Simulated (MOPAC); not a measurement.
# AgF (SMILES [F][Ag]) at PM6-D3

Aim: the vertical ionisation energy of AgF at PM6-D3, from 2 runs. 

The results are computed with MOPAC 23.2.5.

8 further runs of the same task are left out: 8 set aside as unsound or not needed.

## Step 1: Starting point

AgF: 2 atoms, total charge 0, spin state singlet. As SMILES, `[F][Ag]`. Geometry: optimised at PM6-D3.

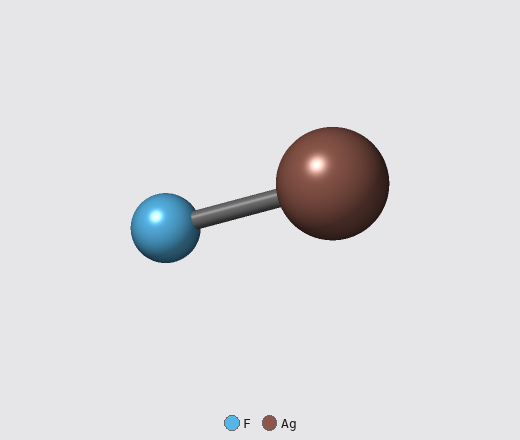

Viewed from a chosen angle; fluorine blue, silver brown.

## Step 2: Vibrational wavenumbers at PM6-D3

File input.mop:

```
THERMO(200,600,200) FORCE PM6-D3 AUX(PRECISION=9) THREADS=1
frequencies of AgF
[F][Ag]
F      0.852741 +1    -0.317522 +1     0.432740 +1
Ag    -0.830188 +1     0.282780 +1    -0.417468 +1
```

Launch:

```
$ mopac input.mop
```

input.out:

```text
MOPAC v23.2.5
PM6-D3 CALCULATION RESULTS

 *  PM6-D3     - CORRECT DISPERSION USING D3 METHOD
 *  FORCE      - FORCE CALCULATION SPECIFIED
 *  THREADS=1  - MULTI-THREADING NOT USED
 *  AUX        - OUTPUT AUXILIARY INFORMATION
 *  THERMO     - THERMODYNAMIC QUANTITIES TO BE CALCULATED
THERMO(200,600,200) FORCE PM6-D3 AUX(PRECISION=9) THREADS=1
 frequencies of AgF
 [F][Ag]
   ATOM   CHEMICAL          X               Y               Z
  NUMBER   SYMBOL      (ANGSTROMS)     (ANGSTROMS)     (ANGSTROMS)

     1       F          0.85274100  *  -0.31752200  *   0.43274000  *
     2      Ag         -0.83018800  *   0.28278000  *  -0.41746800  *

          CARTESIAN COORDINATES

    NO.       ATOM           X           Y           Z

     1         F          0.8527     -0.3175      0.4327
     2        Ag         -0.8302      0.2828     -0.4175

           Empirical Formula: F Ag  =     2 atoms

      MOLECULAR POINT GROUP   :   C*v

      RHF CALCULATION, NO. OF DOUBLY OCCUPIED LEVELS = 9

          HEAT OF FORMATION =      -1.806148 KCALS/MOLE

          CARTESIAN COORDINATE DERIVATIVES

   NUMBER  ATOM         X            Y            Z

     1       F      0.012452     0.000000     0.000000
     2      Ag     -0.012452     0.000000     0.000000

 DIPOLE           X         Y         Z       TOTAL
 POINT-CHG.     6.829     0.000     0.000     6.829
 HYBRID         0.057     0.000     0.000     0.057
 SUM            6.886     0.000     0.000     6.886

          GRADIENT NORM =   0.01761

          MOLECULAR WEIGHT =  126.87

          ROTATIONAL CONSTANTS IN CM(-1)

          A =    0.00000000   B =    0.26653238   C =    0.26653238

           PRINCIPAL MOMENTS OF INERTIA IN UNITS OF 10**(-40)*GRAM-CM**2

          A =        0.0000   B =      105.0257   C =      105.0257

          ORIENTATION OF MOLECULE IN FORCE CALCULATION

    NO.       ATOM         X         Y         Z

     1          F      -1.6824    0.0000    0.0000
     2         Ag       0.2963    0.0000    0.0000

    FIRST DERIVATIVES WILL BE USED IN THE CALCULATION OF SECOND DERIVATIVES

          ESTIMATED TIME TO COMPLETE CALCULATION =        0.09 SECONDS

    FOR POINT-GROUP C*v  THERE ARE  84 UNIQUE SYMMETRY FUNCTIONS.

 STEP:   1 TIME =     0.00 SECS, INTEGRAL =      0.00 TIME LEFT: 172799.99
 STEP:   2 TIME =     0.01 SECS, INTEGRAL =      0.01 TIME LEFT: 172799.98
 STEP:   3 TIME =     0.00 SECS, INTEGRAL =      0.01 TIME LEFT: 172799.98
 STEP:   4 TIME =     0.00 SECS, INTEGRAL =      0.01 TIME LEFT: 172799.98
 STEP:   5 TIME =     0.00 SECS, INTEGRAL =      0.01 TIME LEFT: 172799.98
 STEP:   6 TIME =     0.00 SECS, INTEGRAL =      0.01 TIME LEFT: 172799.98

(To convert to Hartree/Bohr^2, multiply by (10^(-21) x N x a0^2)/(4.184 x 627.51) =  0.0642)

           FORCE MATRIX IN MILLIDYNES/ANGSTROM

                  F  1      Ag  2
 ------------------------------
     F    1   3.757491
    Ag    2   3.757500   3.757509

          HEAT OF FORMATION =      -1.806148 KCALS/MOLE

          ZERO POINT ENERGY       0.898 KCAL/MOL

           NORMAL COORDINATE ANALYSIS (Total motion = 1 Angstrom)

   Root No.       1

                 1 Sig

                 628.3

           1    0.8502
           2    0.0000
           3   -0.0000
           4   -0.1498
           5    0.0000
           6    0.0000

           MASS-WEIGHTED COORDINATE ANALYSIS (NORMAL COORDINATES)

   Root No.       1

                 1 Sig

                 628.3

           1    0.9221
           2    0.0000
           3   -0.0000
           4   -0.3870
           5    0.0000
           6    0.0000

          DESCRIPTION OF VIBRATIONS

 VIBRATION          1    1Sig        ATOM PAIR     ENERGY CONTRIBUTION    RADIAL
 FREQUENCY           628.34         F 1 -- Ag2        +100.0% (100.0%)    100.0%
 TRANSITION DIPOLE   2.2064
 TRAVEL (Ang.)       0.0815
 REDUCED MASS       16.1534
 EFFECTIVE MASS     27.6813
 FORCE CONSTANT      3.7575

      SYMMETRY NUMBER FOR POINT-GROUP C*v =  1

          SYSTEM IS A GROUND STATE

 [F][Ag]
 frequencies of AgF

          MOLECULE IS LINEAR

          THERE ARE  1 GENUINE VIBRATIONS IN THIS SYSTEM
          THIS THERMODYNAMICS CALCULATION IS LIMITED TO
          MOLECULES WHICH HAVE NO INTERNAL ROTATIONS

                    CALCULATED THERMODYNAMIC PROPERTIES
                                          *
   TEMP. (K)   PARTITION FUNCTION   H.O.F.    ENTHALPY  HEAT CAPACITY ENTROPY
                                   KCAL/MOL   CAL/MOLE    CAL/K/MOL  CAL/K/MOL

 298.00  VIB.     0.1051D+01                    90.8539     0.9717     0.4029
         ROT.     0.7771D+03                   592.1869     1.9872    15.2132
         INT.     0.8164D+03                   683.0408     2.9589    15.6161
         TRA.     0.1381D+28                  1480.4672     4.9680    40.4251
         TOT.                       -1.806    2163.5079     7.9269    56.0412

 200.00  VIB.     0.1011D+01                    19.7738     0.4518     0.1206
         ROT.     0.5215D+03                   397.4409     1.9872    14.4207
         INT.     0.5273D+03                   417.2147     2.4390    14.5413
         TRA.     0.7596D+27                   993.6021     4.9680    38.4440
         TOT.                       -2.559    1410.8168     7.4070    52.9853

 400.00  VIB.     0.1116D+01                   209.2860     1.3203     0.7422
         ROT.     0.1043D+04                   794.8817     1.9872    15.7981
         INT.     0.1165D+04                  1004.1677     3.3075    16.5403
         TRA.     0.2148D+28                  1987.2043     4.9680    41.8875
         TOT.                       -0.978    2991.3719     8.2755    58.4279

 600.00  VIB.     0.1285D+01                   511.5416     1.6504     1.3505
         ROT.     0.1565D+04                  1192.3226     1.9872    16.6039
         INT.     0.2010D+04                  1703.8641     3.6376    17.9544
         TRA.     0.3947D+28                  2980.8064     4.9680    43.9019
         TOT.                        0.715    4684.6705     8.6056    61.8563

   *: NOTE: HEATS OF FORMATION ARE RELATIVE TO THE
            ELEMENTS IN THEIR STANDARD STATE AT 298K
              (=  Standard Enthalpy of Formation).

            Hvib:  Zero-point energy is not included.
                   frequencies of less than zero cm-1 are not included.
            Hrot = (3/2)RT
            Htra = (3/2)RT + pV = (5/2)RT

            Heat capacity is Cp, not Cv

           FORCE CONSTANT IN CARTESIAN COORDINATES (Millidynes/A)

    ATOM   CHEMICAL       X               Y               Z
   NUMBER   SYMBOL  FORCE CONSTANT  FORCE CONSTANT  FORCE CONSTANT

      1       F        3.757499        0.001044        0.001044
      2      Ag        3.757499        0.001044        0.001044

 *                    *
 * JOB ENDED NORMALLY *
 *                    *

 TOTAL JOB TIME:             0.02 SECONDS

 == MOPAC DONE ==
```

It took 0.04 s on 1 thread of Arm Neoverse V1, shared host.

## Step 3: The doublet cation: a single-point energy at PM6-D3

File calc.mop:

```
PM6-D3 DOUBLET 1SCF CHARGE=1 DISP AUX(PRECISION=9) THREADS=1


F 0.852741 1 -0.317522 1 0.432740 1
Ag -0.830188 1 0.282780 1 -0.417468 1
```

Launch:

```
$ mopac calc.mop
```

calc.out:

```text
MOPAC v23.2.5
PM6-D3 CALCULATION RESULTS

 *  PM6-D3     - CORRECT DISPERSION USING D3 METHOD
 *  DOUBLET    - SPIN STATE DEFINED AS A DOUBLET
 *
 *
 *
 *                 CHARGE ON SYSTEM = +1
 *
 *
 *
 *  1SCF       - DO 1 SCF AND THEN STOP
 *  THREADS=1  - MULTI-THREADING NOT USED
 *  AUX        - OUTPUT AUXILIARY INFORMATION
 *  DISP       - PRINT DISPERSION AND HYDROGEN BOND ENERGIES
PM6-D3 DOUBLET 1SCF CHARGE=1 DISP AUX(PRECISION=9) THREADS=1

   ATOM   CHEMICAL          X               Y               Z
  NUMBER   SYMBOL      (ANGSTROMS)     (ANGSTROMS)     (ANGSTROMS)

     1       F          0.85274100  *  -0.31752200  *   0.43274000  *
     2      Ag         -0.83018800  *   0.28278000  *  -0.41746800  *

          CARTESIAN COORDINATES

    NO.       ATOM           X           Y           Z

     1         F          0.8527     -0.3175      0.4327
     2        Ag         -0.8302      0.2828     -0.4175

           Empirical Formula: F Ag  =     2 atoms

      MOLECULAR POINT GROUP   :   C*v

 DOUBLET STATE CALCULATION

          UHF CALCULATION, NO. OF ALPHA ELECTRONS =    9
                           NO. OF BETA  ELECTRONS =    8

 -------------------------------------------------------------------------------
 PM6-D3 DOUBLET 1SCF CHARGE=1 DISP AUX(PRECISION=9) THREADS=1

     1SCF WAS SPECIFIED, SO BFGS WAS NOT USED
     SCF FIELD WAS ACHIEVED

                              PM6-D3 CALCULATION

          FINAL HEAT OF FORMATION =        185.01857 KCAL/MOL =     774.11771 KJ/MOL

          TOTAL ENERGY            =     -16300.31366 KCAL/MOL = ELECTRONIC ENERGY + CORE-CORE REPULSION
          ENERGY OF ATOMS         =      16485.35835 KCAL/MOL
                              SUM =        185.04469 KCAL/MOL
          DISPERSION ENERGY       =         -0.02612 KCAL/MOL
                              SUM =        185.01857 KCAL/MOL = FINAL HEAT OF FORMATION

          TOTAL ENERGY            =       -706.84850 EV
          ELECTRONIC ENERGY       =      -1024.01279 EV
          CORE-CORE REPULSION     =        317.16429 EV
          COSMO AREA              =         67.25 SQUARE ANGSTROMS
          COSMO VOLUME            =         48.41 CUBIC ANGSTROMS

          IONIZATION POTENTIAL    =         10.442244 EV
          ALPHA SOMO LUMO (EV)    =        -10.602 -4.717
          BETA  SOMO LUMO (EV)    =        -10.442 -7.994
          NO. OF ALPHA ELECTRONS  =          9
          NO. OF BETA  ELECTRONS  =          8
          MOLECULAR WEIGHT        =        126.8664         POINT GROUP:  C*v

          MOLECULAR DIMENSIONS (Angstroms)

            Atom       Atom       Distance
           Ag     2    F     1     1.97875
           Ag     2    F     1     0.00000
           Ag     2    F     1     0.00000

          SCF CALCULATIONS        =          1

          WALL-CLOCK TIME         =      0.008 SECONDS
          COMPUTATION TIME        =      0.009 SECONDS

   ATOM   CHEMICAL          X               Y               Z
  NUMBER   SYMBOL      (ANGSTROMS)     (ANGSTROMS)     (ANGSTROMS)

     1       F          0.85274100  *  -0.31752200  *   0.43274000  *
     2      Ag         -0.83018800  *   0.28278000  *  -0.41746800  *

                             CARTESIAN COORDINATES

   1    F        0.852741000    -0.317522000     0.432740000
   2   Ag       -0.830188000     0.282780000    -0.417468000

           Empirical Formula: F Ag  =     2 atoms

      MOLECULAR POINT GROUP   :   C*v

          ALPHA EIGENVALUES
 -37.49969 -15.49845 -15.49845 -15.03389 -10.99626 -10.83172 -10.65439 -10.65439
 -10.60182  -4.71750  -2.20261  -2.20261  -1.46601

           BETA EIGENVALUES
 -37.51292 -15.48827 -15.48827 -15.04208 -10.72734 -10.52109 -10.52109 -10.44224
  -7.99378  -4.55570  -2.20194  -2.20194  -1.45037

              NET ATOMIC CHARGES AND DIPOLE CONTRIBUTIONS

  ATOM NO.   TYPE          CHARGE      No. of ELECS.   s-Pop       p-Pop       d-Pop
    1          F          -0.832407        7.8324     1.98685     5.84555
    2         Ag           1.832407        9.1676     0.16478     0.00787     8.99494
 DIPOLE           X         Y         Z       TOTAL
 POINT-CHG.    -7.939     2.832    -4.011     9.335
 HYBRID        -0.030     0.011    -0.015     0.035
 SUM           -7.969     2.842    -4.026     9.370

          ATOMIC ORBITAL ELECTRON POPULATIONS

     Atom    s        px        py        pz      x^2-y^2     xz        z^2       yz        xy
    1  F   1.98685   1.89056   1.98438   1.97062
    2 Ag   0.16478   0.00341   0.00213   0.00232   1.99797   1.98903   1.88829   1.34191   1.77774

                    (SZ)    =    0.500000
                    (S**2)  =    0.753074

          ATOMIC ORBITAL SPIN POPULATIONS

    Atom   Total    s     px     py     pz   x^2-y^2  xz     z^2    yz     xy
         Atomic
    1  F -0.0055 -0.000 -0.004 -0.000 -0.001
    2 Ag  1.0055  0.010  0.000  0.000  0.000 -0.001  0.007  0.111  0.658  0.220

 *                    *
 * JOB ENDED NORMALLY *
 *                    *

 TOTAL JOB TIME:             0.01 SECONDS

 == MOPAC DONE ==
```

Wall time 0.04 s (1 thread of Arm Neoverse V1, shared host).

## Step 4: Results

Level: PM6-D3.

| quantity | value |
| --- | --- |
| run 2, PM6-D3: heat of formation | -1.8 kcal/mol |
| run 2, PM6-D3: harmonic wavenumber | 628 cm⁻¹ |
| run 2, PM6-D3: zero-point energy | 3.8 kJ/mol |
| doublet cation: total energy | -25.97620 Eh |
| doublet cation: HOMO energy (over α and β) | -10.44 eV |
| doublet cation: LUMO energy (over α and β) | -7.99 eV |
| doublet cation: dispersion energy | -0.11 kJ/mol |
| doublet cation: heat of formation | 185.0 kcal/mol |
| doublet cation: ⟨S²⟩ | 0.753 |
| vertical ionisation energy (to the doublet cation) | 8.101 eV |

What this shows: Removing an electron at fixed nuclei costs 8.10 eV (782 kJ/mol). The one mode (run 2, PM6-D3) is real, so the shape is a minimum at this level.
